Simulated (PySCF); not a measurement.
## Electronic structure of C₃H₁₂ClNSi₂ in real space

```xyz
19

C    -2.0665    0.8146    0.5905
C    -2.1388   -0.6384    0.1429
C    -0.7874   -1.3460    0.2155
Si    0.5714   -0.5568   -0.8724
Cl    1.8390   -2.0908   -1.3770
Si    1.7920    1.1420    0.1189
N     3.1081    0.3831    0.9270
H    -1.6290    0.8843    1.5838
H    -1.4565    1.4000   -0.0940
H    -3.0619    1.2520    0.6227
H    -2.5161   -0.6808   -0.8812
H    -2.8538   -1.1693    0.7776
H    -0.4580   -1.3625    1.2573
H    -0.9281   -2.3898   -0.0763
H    -0.0479   -0.1994   -2.1592
H     2.1872    2.1598   -0.8759
H     1.0886    1.8643    1.1839
H     3.5801   -0.3901    0.4861
H     3.7676    0.9332    1.4528
```

Geometry: GFN2-xTB.

The calculation used PBE0/pcSseg-1, SCF density, gas phase, non-relativistic in PySCF 2.14.0.

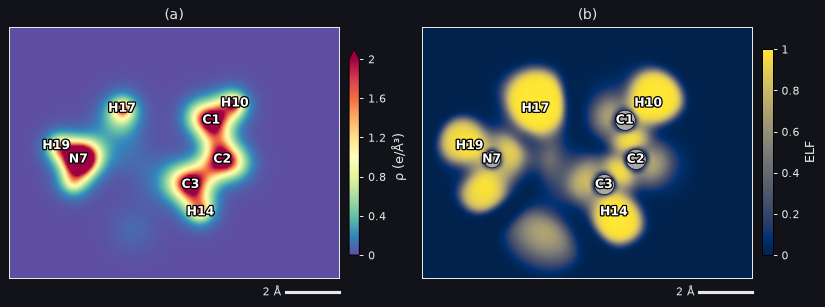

Figure 1. (a) total electron density; (b) electron localisation function on the plane of atoms C2, C1 and H10. Grey discs cover the atomic cores in the ELF map.

What do the fields say about this system?

The section cuts through C, N and H sites. C–C (1.52 Å): the density is about 1.6 e/Å³ at the midpoint; the ELF peaks at about 0.95 between the atoms, as expected for a shared electron pair. N–H (1.01 Å): ρ at the midpoint is about 2.8 e/Å³; the ELF climbs to about 1 towards the hydrogen, as it does in any bond to H: an ordinary covalent bond to hydrogen. C–H (1.09 Å): ρ is about 2 e/Å³ halfway; the ELF climbs to about 1 towards the hydrogen (an ordinary covalent bond to hydrogen).

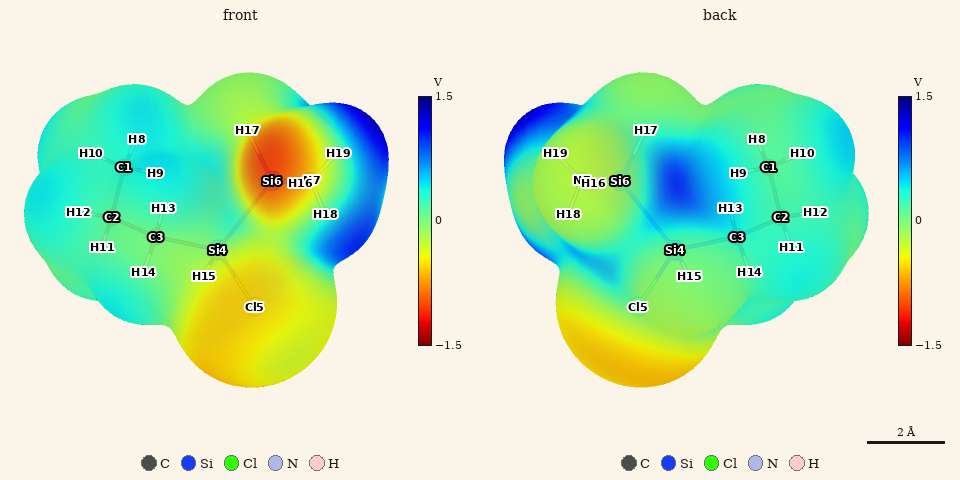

Figure 2. The molecular electrostatic potential painted on the density surface at 0.001 e/bohr³, seen from the front and from behind; the colour scale runs from red (negative) to blue (positive).

Describe the electrostatic potential map.

The most negative region (about −1.0 V, or −23 kcal/mol for a unit charge) lies over N7, the most positive (about +1.3 V, or +30 kcal/mol for a unit charge) over H19. N7 is a likely acceptor of a hydrogen bond.

How polar is the molecule by this calculation?

Its dipole moment is 1.49 D.

Timing: the PBE0/pcSseg-1 NMR shielding run behind this (19 atoms in its input) took 43 s of wall time on one thread of Arm Neoverse V2, with a peak memory of 0.92 GiB. The host was shared with other jobs, which can slow a run.
